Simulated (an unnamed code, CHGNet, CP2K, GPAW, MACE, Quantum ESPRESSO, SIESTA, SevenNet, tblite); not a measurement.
# Running the unslipped end of a generalised stacking fault on (110) of a KCl-RbCl solid solution (80 atoms) with tblite

Wanted: tblite inputs and outputs for the unslipped end of a generalised stacking fault on (110) of a KCl-RbCl solid solution (80 atoms), checked against a plane-wave reference.

Main program and level: tblite 0.8.0; the method is named at each step.

## (1) Starting point

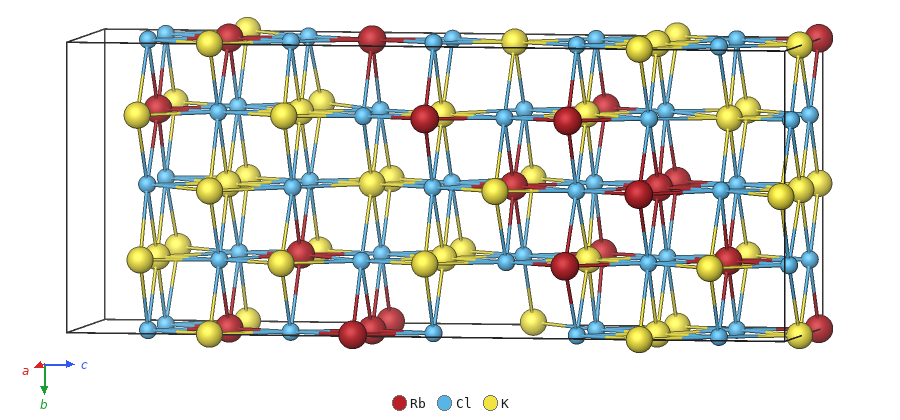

Start, viewed from the side, with the c axis across the page; rubidium red, chlorine blue, potassium yellow. Some periodic images of atoms are drawn too.

The cell holds 80 atoms: 13 Rb, 40 Cl and 27 K. Cell: a = 7.339 Å, b = 10.379 Å, c = 26.049 Å, α = 90.0°, β = 90.0°, γ = 90.0°. CsCl-type KCl lattice (a = 3.6697 Å, the value set for the mixture), cell with z along [110], 2 x 2 x 5 periods; the third cell vector is tilted by 0.000 of [001] and lengthened by 0.1 Å, so the stacking has no slip; displaced by a Gaussian of 0.01 Å; 13 of 40 K sites given to Rb at random (lattice constant by Vegard's rule between KCl and RbCl). Then every atom was moved at random, 0.03 Å r.m.s. a Cartesian component. The structure's axis is c.

The yardstick, on the same geometry:

* method: Kohn-Sham DFT, PBE, SSSP efficiency 1.3.0 pseudopotentials, plane waves (Quantum ESPRESSO 7.5); sssp-pbe-1.3.0-efficiency, cutoffs 45/360 Ry, Γ point
* r.m.s. force component: 0.1329 eV/Å
* longest force: 0.5355 eV/Å
* pressure: 5.386 GPa
* gap (highest filled to lowest empty level): 5.506 eV
* time: 11 min on 4 MPI ranks of Arm Neoverse V1, shared host
* CPU time: 44 min

## (2) GFN1-xTB

Method: GFN1-xTB tight binding, diagonalisation.

Contents of run.py:

```python
import numpy as np
from ase.io import read
from tblite.ase import TBLite

atoms = read("structure.xyz")
atoms.calc = TBLite(method="GFN1-xTB", electronic_temperature=580, accuracy=1.0, max_iterations=250, mixer_damping=0.1, verbosity=1)
energy = atoms.get_potential_energy()
forces = atoms.get_forces()
print(f"energy {energy:.6f} eV")
print("forces (eV/A)")
for i, (a, f) in enumerate(zip(atoms, forces)):
    print(f"{i:4d} {a.symbol:2s} {f[0]:10.5f} {f[1]:10.5f} {f[2]:10.5f}")
stress = -atoms.get_stress(voigt=False) * 160.21766
print("stress (GPa, compression positive)")
for row in stress:
    print(" ".join(f"{x:10.4f}" for x in row))
print("charges (e)")
print(np.array2string(atoms.get_charges(), precision=4, suppress_small=True, max_line_width=110, threshold=100000))
```

Contents of structure.xyz:

```xyz
80
Lattice="7.33940 0.00000 0.00000 0.00000 10.37948 0.00000 0.00000 0.00000 26.04870" Properties=species:S:1:pos:R:3 pbc="T T T"
Rb 0.06539 0.01495 25.92497
Cl 1.83698 0.02439 2.56111
K 3.64687 0.02429 25.89814
Cl 5.53552 10.36869 2.61112
K 7.32112 5.20323 25.90726
Cl 1.79133 5.16109 2.55303
K 3.57267 5.19317 25.93018
Cl 5.51827 5.15891 2.57543
K 7.33089 2.57619 2.55355
Cl 1.87720 2.57037 5.18812
Rb 3.68276 2.58792 2.62701
Cl 5.50374 2.54619 5.15165
K 7.30674 10.36796 5.17327
Cl 1.82964 0.05387 7.74402
Rb 3.69091 0.01505 5.20609
Cl 5.47637 10.37242 7.77788
K 0.01945 7.74548 2.66504
Cl 1.81210 7.80402 5.21886
K 3.67374 7.85758 2.59002
Cl 5.53405 7.82685 5.19776
K 7.33147 5.24787 5.18083
Cl 1.85885 5.21226 7.79638
K 3.66838 5.23261 5.15374
Cl 5.55306 5.20230 7.85316
K 7.32237 2.53623 7.86983
Cl 1.86157 2.64832 10.35097
K 3.73854 2.61532 7.80836
Cl 5.47218 2.63525 10.40385
Rb 7.30571 10.33163 10.36738
Cl 1.86340 0.07131 12.97408
Rb 3.61282 0.02066 10.38223
Cl 5.50477 10.35623 12.96157
K 7.30652 7.81139 7.77111
Cl 1.75081 7.79727 10.38067
Rb 3.69509 7.71766 7.80237
Cl 5.52716 7.80506 10.35149
K 0.04316 5.21745 10.40072
Cl 1.79074 5.21133 12.93214
K 3.71352 5.16763 10.39604
Cl 5.46917 5.15009 12.92510
Rb 7.29580 2.58636 12.97850
Cl 1.87023 2.56954 15.58103
K 3.65341 2.64210 12.93683
Cl 5.50088 2.63172 15.53727
K 0.04851 10.28741 15.56618
Cl 1.84028 0.01899 18.17861
K 3.62713 0.04432 15.55811
Cl 5.51270 10.37657 18.16558
K 7.30094 7.77247 12.98163
Cl 1.87045 7.78679 15.54925
K 3.67748 7.79302 12.99023
Cl 5.52576 7.78523 15.60421
K 7.30072 5.14729 15.53284
Cl 1.82068 5.16649 18.10932
Rb 3.69025 5.18372 15.53388
Cl 5.55541 5.20697 18.15516
[... 20 atom lines left out ...]
K 7.31063 7.79893 23.32791
Cl 1.84006 7.80537 25.92653
Rb 3.71175 7.76053 23.31489
Cl 5.51204 7.77298 25.86454
```

Started as:

```
$ OMP_NUM_THREADS=1 python run.py > output.txt
```

The program printed:

```text
------------------------------------------------------------
  cycle        total energy    energy error   density error
------------------------------------------------------------
      1     -190.0484672252  -1.9001270E+02   6.0166599E-01
      2     -190.0520849815  -3.6177563E-03   5.4186875E-01
      3     -179.7109764061   1.0341109E+01   1.6002169E-01
      4     -188.6867266751  -8.9757503E+00   9.5946282E-02
      5     -188.8397530923  -1.5302642E-01   1.1764482E-01
      6     -190.0883947433  -1.2486417E+00   1.7672882E-02
      7     -190.2224959920  -1.3410125E-01   9.7349839E-03
      8     -190.2015809811   2.0915011E-02   9.5570993E-03
      9     -190.2380345566  -3.6453575E-02   3.2700313E-03
     10     -190.2397923455  -1.7577889E-03   2.0433124E-03
     11     -190.2398363358  -4.3990353E-05   3.3280232E-04
     12     -190.2398328956   3.4402576E-06   2.3222192E-04
     13     -190.2398422377  -9.3420842E-06   5.7269300E-05
     14     -190.2398430683  -8.3060723E-07   2.2931127E-05
     15     -190.2398432348  -1.6649852E-07   1.0023760E-05
------------------------------------------------------------
energy -5176.689811 eV
forces (eV/A)
   0 Rb   -0.37848   -0.15391    0.27292
   1 Cl   -0.06666   -0.11314   -0.04880
   2 K     0.37083    0.04871    0.16806
   3 Cl    0.06008   -0.09331   -0.17760
   4 K    -0.12861    0.00777    0.09111
   5 Cl   -0.00929    0.14236   -0.00773
   6 K     0.17245   -0.03916    0.22704
   7 Cl    0.01197    0.16446   -0.04491
   8 K     0.08075    0.16660    0.09304
   9 Cl   -0.26424    0.15288    0.08684
  10 Rb   -0.07855    0.50867   -0.87404
  11 Cl    0.25276    0.19202    0.16347
  12 K     0.24949    0.11025    0.05267
  13 Cl   -0.16408   -0.04454    0.04310
  14 Rb   -0.25209   -0.23595    0.31226
  15 Cl    0.17790    0.07123    0.01468
  16 K    -0.02985    0.06506   -0.27338
  17 Cl   -0.08275   -0.06757   -0.12598
  18 K     0.03040   -0.20168   -0.39674
  19 Cl    0.07743   -0.14738   -0.09602
  20 K     0.02151   -0.31085    0.14848
  21 Cl   -0.08967   -0.10192   -0.03875
  22 K    -0.01093   -0.10710   -0.00001
  23 Cl    0.06591   -0.10701   -0.11695
[...]
72 K    -0.09713   -0.02161   -0.04482
  73 Cl    0.00130    0.02186    0.00318
  74 K     0.09472   -0.41144    0.21637
  75 Cl   -0.00740    0.03100    0.02756
  76 K     0.27408   -0.06253   -0.03313
  77 Cl   -0.00774   -0.09602    0.14699
  78 Rb   -0.27373    0.64158    0.60467
  79 Cl    0.00571   -0.01997    0.27816
stress (GPa, compression positive)
    2.1832     0.0023     0.0080
    0.0023     0.9923     0.1295
    0.0080     0.1295     0.1866
charges (e)
[ 0.7578 -0.6696  0.6508 -0.671   0.6403 -0.6927  0.6532 -0.6922  0.6469 -0.6817  0.7732 -0.6813  0.639
 -0.6639  0.7735 -0.6636  0.6436 -0.6843  0.6477 -0.6844  0.6397 -0.696   0.6597 -0.6963  0.6351 -0.6793
  0.6461 -0.6791  0.7606 -0.6828  0.7643 -0.683   0.6393 -0.6782  0.7703 -0.6792  0.6507 -0.6933  0.6535
 -0.6931  0.7581 -0.6838  0.6479 -0.6826  0.6497 -0.6947  0.6358 -0.694   0.6389 -0.6957  0.6467 -0.6948
  0.6503 -0.6597  0.7541 -0.6602  0.7468 -0.683   0.6456 -0.6826  0.6446 -0.6873  0.6421 -0.6878  0.7451
 -0.6707  0.6463 -0.6696  0.7549 -0.6785  0.754  -0.6794  0.6411 -0.6831  0.6401 -0.6833  0.6409 -0.6843
  0.7566 -0.6849]
```

Banners, paths, timers and routine set-up lines are dropped from the logs unmarked, and long logs keep their key lines alone; longer cuts are marked.

Compared with the plane-wave run:

```yaml
r_m_s_force_component: 0.1963 eV/Å
r_m_s_difference_of_force_components: 163.8 meV/Å
longest_difference_of_force_vectors: 838.3 meV/Å
force_difference_over_r_m_s_force: 123.3 %
slope_of_forces_against_the_reference_s: 0.8312
correlation_of_force_components: 0.5627
pressure: 1.121 GPa
pressure_difference: -4.265 GPa
```

Length of the force difference by element (eV/Å):

```tsv
element	atoms	mean	most
Cl	40	0.11	0.19
K	27	0.19	0.41
Rb	13	0.56	0.84
```

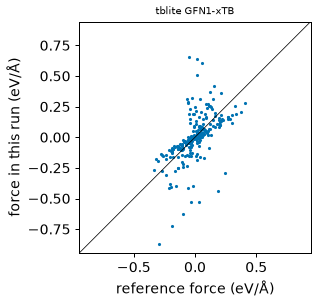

Force components against those of the reference; the line marks equality.

Local excerpt of 9 atoms (numbers count through the whole input) about K9, picked at random; x, y, z are measured from there.

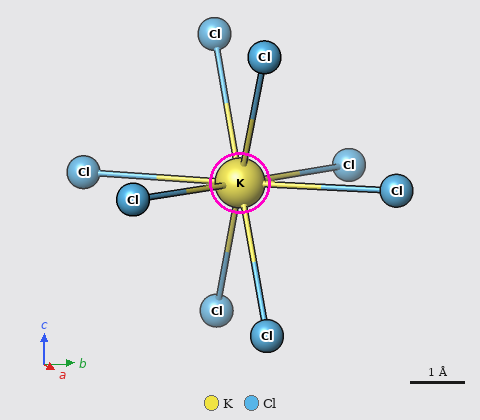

The atoms of the table, within 3.3 Å (arrows a, b, c point along x, y, z); some may hide others; the central atom is ringed.

```tsv
atom	x	y	z	distance (Å)	bonds	Mulliken charge (e)	Fx	Fy	Fz (eV/Å)
K9	0.00	0.00	0.00	0.00	8	0.65	0.081	0.167	0.093
Cl2	1.85	-2.55	0.01	3.15	8	-0.67	-0.067	-0.113	-0.049
Cl4	-1.80	-2.59	0.06	3.15	8	-0.67	0.060	-0.093	-0.178
Cl6	1.80	2.58	0.00	3.15	8	-0.69	-0.009	0.142	-0.008
Cl8	-1.81	2.58	0.02	3.16	8	-0.69	0.012	0.164	-0.045
Cl12	-1.83	-0.03	2.60	3.18	8	-0.68	0.253	0.192	0.163
Cl76	-1.83	0.01	-2.67	3.23	8	-0.68	-0.007	0.031	0.028
Cl10	1.89	-0.01	2.63	3.24	8	-0.68	-0.264	0.153	0.087
Cl74	1.85	0.05	-2.67	3.25	8	-0.68	0.001	0.022	0.003
```

Atoms are counted from 1 here, from 0 in the log.

Forces lie 123 % from the reference's.

The difference per atom is largest on Rb (0.56 eV/Å on average, against 0.19 on K).

## (3) Results

```json
{
 "force difference from the reference": "tblite GFN1-xTB, 123 %"
}
```

What this shows: Tight binding differs by 123 % (tblite GFN1-xTB); it is another model, with fitted parameters of its own (and the xTB methods hold dispersion), at 123 % too far off to be of use; its pressure misses by -4.3 GPa. Periodic xTB results under one method name differ between programs and library versions. The reference's pressure holds the uncorrected Pulay stress of its 45 Ry basis, so small pressure differences, and their order, may be the reference's own error. The host structure and its lattice constant were typed by rule, without a check against the phase diagram. The reference's pressure of 5.4 GPa says that the cell would expand at this level of theory. The electronic-structure runs sample only Γ, in a cell whose shortest periodic width is 7 Å.

[Also dropped from logs without a mark: logging warnings of Python, and SIESTA's first energy breakdown and zero terms.]

[Logs are printed without paths, hosts, clocks, repeated set-up lines and the standing remarks that a program may print on its own settings, such as how far it seeks lower states.]

[Hosts, paths, dates, database ids (printed as entryN), source tags and the programs' standing remarks are cut or masked in the printed files.]
